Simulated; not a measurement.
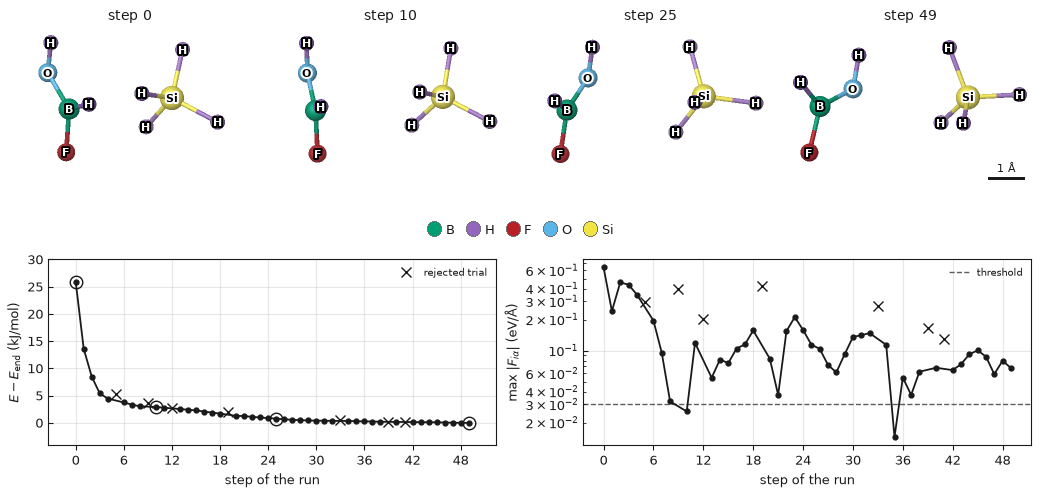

Frames of a relaxation of BSiH₆OF, marked on the history of the run. A ball-and-stick model, seen at a tilt.

The run was meant to prepare an end point of a later path (reaction) calculation, from a guessed geometry; whether the relaxed structure still is that end point isn't judged here.

Theory: RKS PBE0/6-31G*. Settings: no spin polarisation; force threshold 0.03 eV/Å; at most 50 steps.

**What happens along the run?**

The relaxation stopped without meeting its thresholds, so the last structure isn't shown to be converged. It used up its limit of 50 steps. An H atom moves most after the best rigid fit: 2.01 Å. By element the largest moves are H 2.01 Å, F 1.27 Å, B 0.86 Å, O 0.84 Å, Si 0.49 Å. Near-neighbour distances that change, for instance: H–Si 1.472 → 1.487 Å, B–H 1.190 → 1.200 Å. Over 42 accepted moves (49 points after the start) the energy falls by 25.9 kJ/mol. Largest force component: 0.64 eV/Å at the start, 0.068 eV/Å at the end. The line search rejected the trial steps at points 5, 9, 12, 19, 33, 39, 41 of the run, counted from 0. The forces were under the threshold at step 10 (counted from 0), but the run went on from there. From step 0 to 10: an H atom moves most (0.84 Å), energy −23.0 kJ/mol. From step 10 to 25: H atoms move most (0.74 Å), energy −2.14 kJ/mol. From step 25 to 49: an H atom moves most (0.68 Å), energy −0.78 kJ/mol.

```csv
step,"E − E(0), kJ/mol","largest force component, eV/Å",note
0,0.00,0.6401,
1,-12.33,0.2416,
2,-17.43,0.4579,
3,-20.53,0.4363,
4,-21.48,0.3495,
5,-20.65,0.2936,rejected
6,-22.19,0.1951,
7,-22.58,0.0949,
8,-22.90,0.0321,
9,-22.37,0.3951,rejected
10,-23.02,0.0256,
12,-23.15,0.2010,rejected
14,-23.52,0.0818,
16,-23.85,0.1047,
18,-24.24,0.1566,
20,-24.64,0.0834,
22,-24.84,0.1542,
24,-25.07,0.1582,
26,-25.28,0.1039,
28,-25.45,0.0614,
31,-25.54,0.1410,
33,-25.38,0.2700,rejected
35,-25.64,0.0145,
37,-25.69,0.0371,
39,-25.72,0.1649,rejected
41,-25.73,0.1295,rejected
43,-25.81,0.0737,
45,-25.84,0.1004,
47,-25.91,0.0590,
49,-25.94,0.0678,
```

The PBE0/6-31G* relaxation behind this (10 atoms in its input) lasted 2 min of wall time on one thread of Intel Xeon Platinum 8488C (Sapphire Rapids), with a peak memory of 0.19 GiB. Command: `dft run input.yaml --threads 1 --pin off --max-ram 2048MiB --backend cpu --events-out ev --progress --plain --runs-dir out`. The host was shared, so the time is rough. The program was a development build.
